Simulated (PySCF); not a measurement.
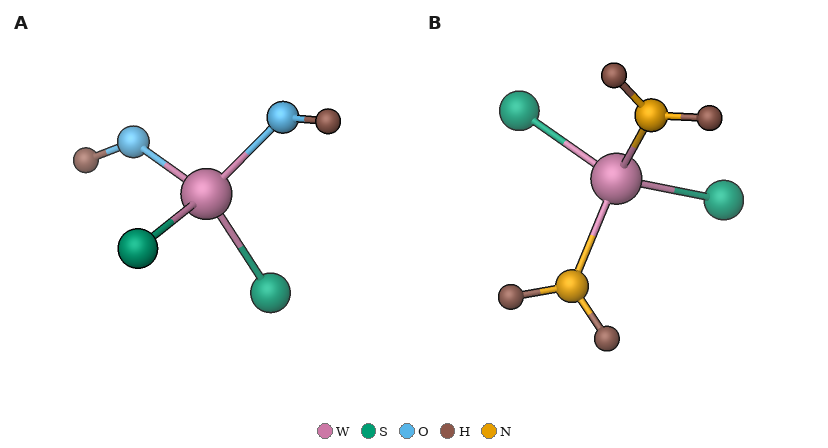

Two related species, optimised with PBE0-D3(BJ)/def2-SVP; properties computed with PySCF 2.14.0. Both: charge 0, singlet.

Question: What are A and B?

Answer: A is WS2(OH)2, B is WS2(NH2)2.

Compare them. With B3LYP/def2-SVPD, core potentials on W: dipole moment (D), HOMO–LUMO gap (eV), HOMO energy (Kohn–Sham orbital) (eV), lowest vertical singlet excitation (eV), mean static polarisability (bohr³). With PBE0-D3(BJ)/def2-SVP: mean W–S length (Å).

```
                               quantity      A      B
                      dipole moment (D)   1.62   4.17
                     HOMO–LUMO gap (eV)   3.95   4.11
   HOMO energy (Kohn–Sham orbital) (eV)  −6.88  −6.89
lowest vertical singlet excitation (eV)   3.14   2.90
     mean static polarisability (bohr³)   93.9  105.5
                    mean W–S length (Å)  2.132  2.136
```

Each is one conformer, and no frequency run is at hand to confirm it as a minimum.

Wall time of the runs with 7 to 9 atoms in the input: PBE0-D3(BJ)/def2-SVP geometry optimisation (2 runs), 65 to 77 s each; TDDFT B3LYP/def2-SVPD (2 runs), 87 s to 1.9 min each. They ran on one thread (processor not recorded). This isn't a like-for-like benchmark.
